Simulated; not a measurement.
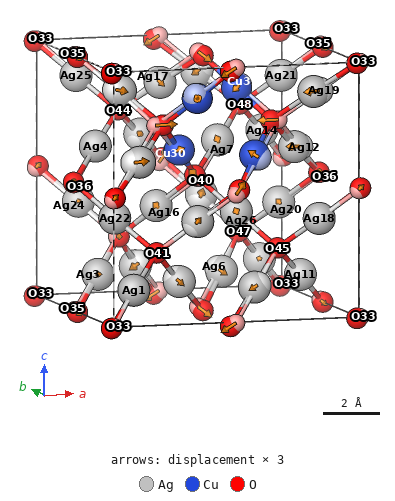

This is a relaxation of crystalline Ag28Cu4O16 (a generated structure). The starting structure is drawn faded, the final one solid; orange arrows show the displacements, magnified 3 times.

A ball-and-stick model of the cell of the calculation, seen slightly off an axis.

These are results of DFT, PBEsol, PAW, plane waves, not measurements. (plane-wave cutoff 420 eV; k-point mesh 1 × 1 × 1; mesh shifted by (0.25, 0.25, 0.25); no spin polarisation; cell relaxed at fixed shape; force threshold 0.03 eV/Å; at most 80 steps)

Question: What happened in the run?

Answer: Over 4 geometry steps the energy falls by 49.9 meV per atom. The largest force component goes from 2.5 to 0.022 eV/Å. Pressure: 0.59 GPa at the start and 0.04 GPa at the end. An O atom moves most relative to the cell: 0.29 Å along +a. Largest moves by element: O 0.29 Å, Ag 0.22 Å, Cu 0.17 Å. The volume changes by −0.2 %, with a = b = c 9.298 → 9.291 Å (−0.1 %). Near-neighbour distances that change, for instance: Cu–O 2.042 → 1.806 Å, Cu–O 2.012 → 1.800 Å, Cu–O 1.997 → 1.807 Å, Cu–O 1.972 → 1.799 Å. Among the angles between lasting bonds that change: Ag–O–Ag 108.7° → 120.3°, Ag–O–Ag 110.5° → 120.2°, Ag–O–Cu 108.4° → 117.0°. The space group stays P1 (No. 1). The run took 16 s on 1 × NVIDIA H100 80GB HBM3 with 2 threads of AMD EPYC 7R13 Processor, peak memory 1.5 GiB.
